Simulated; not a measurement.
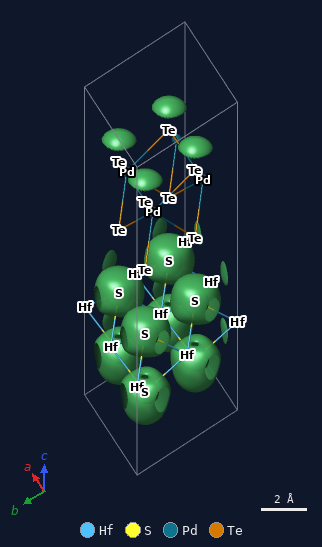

The picture shows: HfTe2PdS2 (slab). Isosurface of the ELF at 0.75 (green), seen at an oblique angle. Core shells and regions of very low density are left out. Sticks mark near contacts.

A point of a scan over the structure, not its minimum; PAW files of the earlier set (soft_1).

These are results of an electronic-structure code, DFT PBE+D3(BJ), scalar-relativistic, plane waves, PAW, not measurements.

In a PAW calculation such maps are meaningful between the atoms, not at the nuclei.

```
Hf S Pd Te
1.0
     3.50503    0.00000    0.00000
    -1.75251    3.03544    0.00000
     0.00000    0.00000   24.33909
Hf S Pd Te
1 2 1 2
Direct
  0.00000 0.00000 0.24892
  0.33333 0.66667 0.31386
  0.33333 0.66667 0.18489
  0.66667 0.33333 0.52986
  0.33333 0.66667 0.60554
  0.33333 0.66667 0.45404
```

**Where are the electrons localised?**

The ELF exceeds this value in one lobe on Te, pointing away from the bonds (lone pairs) and two regions wrapped around S (the valence shell of each), counted in one cell of 6 atoms. Counts are for one cell; the picture repeats the cell along the surface. Along the contacts the grid gives the following. Hf–S (2.55 Å): the ELF peaks at about 0.85 in the valence shell of S, 0.8 Å from its nucleus, and is about 0.45 at the midpoint. Te–Pd (2.74 Å): the ELF is about 0.40 at the midpoint and 0.25 at its lowest between the atoms: no localised pair shows between them.

Run time: a run of the PBE+D3(BJ) relaxation behind this (6 atoms in its input) needed 2.8 min (wall time) on one thread of Arm Neoverse V2, with a peak memory of 0.58 GiB. Launch command: `dft run input.yaml --threads 1 --pin off --max-ram 3072MiB --backend cpu --events-out ev --progress --plain --runs-dir out`. The host was shared, so the time is rough. The program was a development build.
